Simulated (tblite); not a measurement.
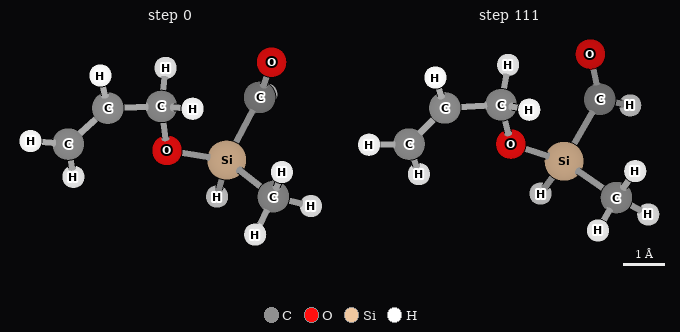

The structure of C$_{5}$H$_{10}$O$_{2}$Si before (left) and after (right) a relaxation, at one scale.

The picture is a ball-and-stick view, seen at a tilt.

These are results of GFN2-xTB geometry optimisation, gas phase (tblite 0.8.0), not measurements. 

**What changed between the two?**

An O atom moves most after the best rigid fit: 0.75 Å. Largest moves by element: O 0.75 Å, H 0.69 Å, C 0.20 Å, Si 0.08 Å. Near-neighbour distances that change, for instance: O–Si 1.667 → 1.612 Å, C–Si 1.878 → 1.929 Å, H–Si 1.497 → 1.457 Å, C–Si 1.872 → 1.905 Å. Among the angles between lasting bonds that change: C–O–Si 118.1° → 132.6°, C–Si–H 106.3° → 114.6°, O–Si–H 106.2° → 100.4°. Among other motions, groups turn about C–Si by about 50°. After 111 geometry steps the energy has fallen by 32.9 kJ/mol.

Timing: the GFN2-xTB geometry optimisation behind this (18 atoms in its input) took 1.3 s of wall time on one thread of Arm Neoverse N1, with a peak memory of 0.18 GiB. The host was shared with other jobs.
